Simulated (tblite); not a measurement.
# CH6BGaZn (SMILES B[CH2][Zn][GaH2]) at GFN2-xTB

Aim: a geometry optimisation of CH6BGaZn. The job is set up through a Python script.

The results are computed with tblite 0.8.0.

32 further runs of the same task are left out: 32 set aside as unsound or not needed.

**1. The structure to begin with**

CH6BGaZn: 10 atoms, total charge 0, spin state singlet. As SMILES, `B[CH2][Zn][GaH2]`. Geometry: a GFN2-xTB relaxation, a rough one for these elements and not checked as a minimum. The run starts from this shape.

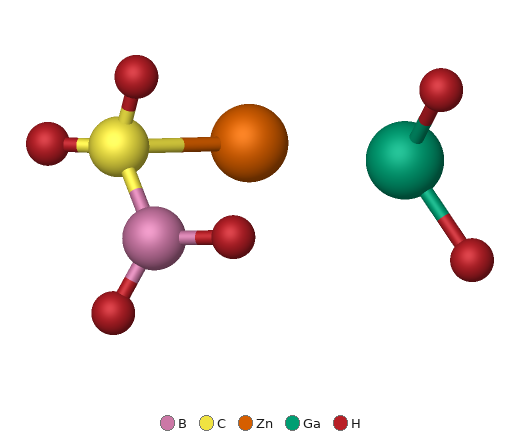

Viewed from a chosen angle; boron pink, carbon yellow, zinc orange, gallium teal, hydrogen red.

**2. A structure relaxation at GFN2-xTB**

input.xyz

```xyz
10
start geometry
B     -0.763670     0.993840    -0.694800
C      0.599310     1.546750    -0.416870
Zn     1.405420    -0.438880    -0.518240
Ga     0.267750    -2.159390     0.835500
H     -1.191910     0.128810     0.038100
H     -1.392010     1.273370    -1.642700
H      0.909970     1.661350     0.627040
H      1.014590     2.336010    -1.030200
H     -0.000650    -2.067360     2.475560
H     -0.848810    -3.274500     0.326610
```

xtb_job.py

```python
"""GFN2-xTB geometry optimisation"""
import json
import numpy as np
from tblite.interface import Calculator
from tblite.interface import symbols_to_numbers
from scipy.optimize import minimize

symbols = list(map(str, np.loadtxt("input.xyz", skiprows=2, usecols=0, dtype=str, ndmin=1)))
numbers = np.array(symbols_to_numbers(symbols))
positions = np.loadtxt("input.xyz", skiprows=2, usecols=(1, 2, 3), ndmin=2) / 0.52917721

tb = Calculator("GFN2-xTB", numbers, positions, charge=0, uhf=0)
tb.set("verbosity", 0)
tb.set("accuracy", 0.01)
last, frames, energies, grads = [None], [], [], []

def fun(x):
    tb.update(x.reshape(-1, 3))
    last[0] = tb.singlepoint(last[0])
    return float(last[0].get('energy')), last[0].get('gradient').ravel()

def show(x):
    e, g = fun(x)
    frames.append(x.reshape(-1, 3).tolist())
    energies.append(e)
    grads.append(g.reshape(-1, 3).tolist())
    print(f"{len(energies) - 1:4d} {e:16.9f} {np.abs(g).max():12.3e} {np.linalg.norm(g):12.3e}")

print("step      energy/Eh       max grad     grad norm")
show(positions.ravel())
opt = minimize(fun, positions.ravel(), jac=True, method="BFGS", callback=show, options={"gtol": 3e-05, "maxiter": 500})
print("converged:", opt.success, "-", opt.message)
fun(opt.x)
wfn = last[0]
final = opt.x.reshape(-1, 3)
print("final geometry (angstrom)")
for s, p in zip(symbols, final * 0.529177210903):
    print(f"{s:<2} {p[0]:12.6f} {p[1]:12.6f} {p[2]:12.6f}")
print(f"Total energy: {wfn.get('energy') * 2625.4996:.8f} kJ/mol")
eps = np.atleast_2d(wfn.get("orbital-energies")) * 27.211386
occ = np.atleast_2d(wfn.get("orbital-occupations"))
filled = occ.sum(axis=0) if eps.shape[0] == 1 else occ[0]
homo = np.nonzero(filled > 0.5)[0].max()
print("  MO   occupation   energy/eV")
for i in range(max(0, homo - 4), min(eps.shape[1], homo + 5)):
    print(f"{i + 1:4d} {filled[i]:10.4f} {eps[0, i]:12.4f}")
mu = wfn.get("dipole") * 2.541746
print(f"dipole: {np.linalg.norm(mu):.4f} D, components " + " ".join(f"{c:.4f}" for c in mu))
q = wfn.get("charges")
print("Charges:", " ".join(f"{s}{i + 1}={c:+.4f}" for i, (s, c) in enumerate(zip(symbols, q))))
out = {k: np.asarray(wfn.get(k)).tolist() for k in ("energy", "gradient", "charges", "dipole", "orbital-energies", "orbital-occupations")}
out.update(symbols=symbols, positions=(positions * 0.529177210903).tolist(), final=final.tolist(), frames=frames, step_energies=energies, grads=grads, success=bool(opt.success))
json.dump(out, open("results.json", "w"))
```

Run with:

```console
python xtb_job.py
```

The program printed:

```text
step      energy/Eh       max grad     grad norm
   0     -8.107286870    1.716e-04    4.034e-04
   1     -8.107287527    1.655e-04    3.720e-04
   2     -8.107288370    3.208e-04    5.622e-04
   3     -8.107288821    3.005e-04    5.867e-04
   4     -8.107289530    2.744e-04    6.091e-04
   5     -8.107290568    3.252e-04    7.817e-04
   6     -8.107291904    4.016e-04    1.000e-03
   7     -8.107293965    4.362e-04    1.158e-03
   8     -8.107296423    3.698e-04    1.138e-03
   9     -8.107298405    4.111e-04    1.055e-03
  10     -8.107300713    5.298e-04    1.191e-03
  11     -8.107303955    6.206e-04    1.572e-03
  12     -8.107309061    8.975e-04    1.972e-03
  13     -8.107316545    1.038e-03    2.082e-03
  14     -8.107322958    8.740e-04    1.642e-03
  15     -8.107326956    5.671e-04    1.206e-03
[... 61 lines of this table left out ...]
  77     -8.107343607    7.741e-05    1.434e-04
  78     -8.107343670    6.458e-05    1.271e-04
  79     -8.107343698    3.657e-05    9.939e-05
  80     -8.107343717    4.115e-05    8.734e-05
  81     -8.107343731    3.907e-05    8.678e-05
  82     -8.107343753    3.528e-05    8.389e-05
  83     -8.107343775    3.291e-05    6.818e-05
  84     -8.107343786    1.992e-05    4.996e-05
converged: True - Optimization terminated successfully.
final geometry (angstrom)
B     -0.766683     0.993059    -0.734921
C      0.586903     1.534111    -0.395082
Zn     1.391872    -0.447197    -0.554661
Ga     0.273301    -2.150396     0.833490
H     -1.215647     0.103189    -0.046761
H     -1.366429     1.311942    -1.688992
H      0.869766     1.594689     0.661508
H      1.018317     2.352123    -0.957289
H      0.110609    -2.060670     2.488947
H     -0.902019    -3.230849     0.393761
Total energy: -21285.82786689 kJ/mol
  MO   occupation   energy/eV
   5     2.0000     -12.2475
   6     2.0000     -11.4711
   7     2.0000     -11.2605
   8     2.0000     -11.2176
   9     2.0000      -9.7574
  10     0.0000      -7.5517
  11     0.0000      -5.7678
  12     0.0000      -5.2726
  13     0.0000      -4.2161
dipole: 4.1313 D, components 3.6098 0.9542 -1.7682
Charges: B1=+0.2141 C2=-0.2118 Zn3=+0.2225 Ga4=+0.2019 H5=-0.1332 H6=-0.1043 H7=+0.0336 H8=+0.0354 H9=-0.1300 H10=-0.1282
```

Run time: 2.3 s. Hardware: 1 thread of Intel Xeon at 2.50GHz (Skylake/Cascade Lake), shared host.

Step by step:

```csv
step,energy from the first frame kept (eV),largest force (eV/Å)
0,0.0000,0.0112
4,-0.0001,0.0162
8,-0.0003,0.0249
12,-0.0006,0.0671
16,-0.0012,0.0266
20,-0.0013,0.0169
24,-0.0014,0.0131
28,-0.0014,0.0068
32,-0.0014,0.0112
36,-0.0014,0.0072
40,-0.0015,0.0036
44,-0.0015,0.0023
48,-0.0015,0.0047
52,-0.0015,0.0042
56,-0.0015,0.0059
60,-0.0015,0.0136
64,-0.0015,0.0067
68,-0.0015,0.0038
72,-0.0015,0.0032
76,-0.0015,0.0037
80,-0.0015,0.0028
84,-0.0015,0.0013
```

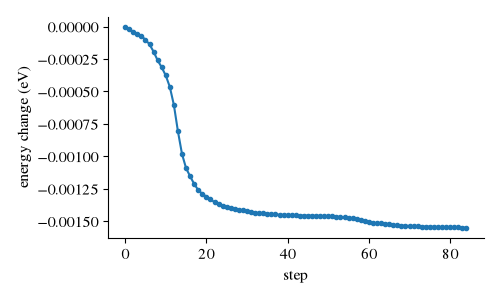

Energy along the run.

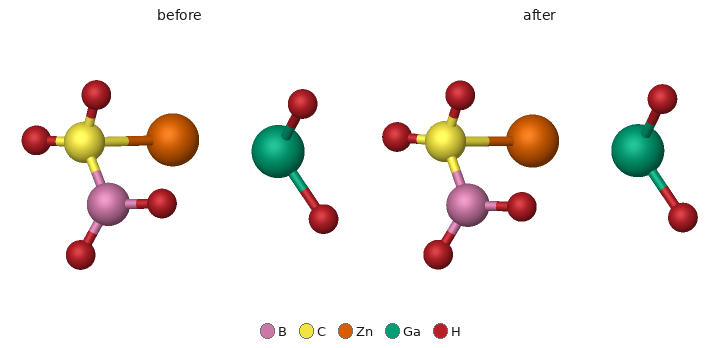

Before and after, at one scale.

After the run. Bond lengths: B1–C2 1.497 Å, C2–Zn3 2.145 Å, Zn3–Ga4 2.466 Å, B1–H5 1.211 Å, B1–H6 1.171 Å, C2–H7 1.095 Å, C2–H8 1.082 Å, Ga4–H9 1.666 Å, Ga4–H10 1.656 Å. Some angles: B1–C2–Zn3 89.3°, C2–Zn3–Ga4 115.2°, B1–C2–H7 118.2°, B1–C2–H8 121.0°, Zn3–C2–H7 91.5°, Zn3–C2–H8 120.7°, C2–B1–H5 118.2°, C2–B1–H6 123.3°, Zn3–Ga4–H9 124.5°, Zn3–Ga4–H10 128.6°.

**3. Summary of results**

At GFN2-xTB:

| quantity | value |
| --- | --- |
| total energy at the end | -8.10734 Eh |
| dipole moment | 4.13 D |
| HOMO energy | -9.76 eV |
| LUMO energy | -7.55 eV |
| HOMO–LUMO gap | 2.21 eV |

What this shows: At the final geometry: Bond lengths: B1–C2 1.497 Å, C2–Zn3 2.145 Å, Zn3–Ga4 2.466 Å, B1–H5 1.211 Å, B1–H6 1.171 Å, C2–H7 1.095 Å, C2–H8 1.082 Å, Ga4–H9 1.666 Å, Ga4–H10 1.656 Å. Some angles: B1–C2–Zn3 89.3°, C2–Zn3–Ga4 115.2°, B1–C2–H7 118.2°, B1–C2–H8 121.0°, Zn3–C2–H7 91.5°, Zn3–C2–H8 120.7°, C2–B1–H5 118.2°, C2–B1–H6 123.3°, Zn3–Ga4–H9 124.5°, Zn3–Ga4–H10 128.6°. The optimisation took 84 steps and changed the energy by -0.002 eV.
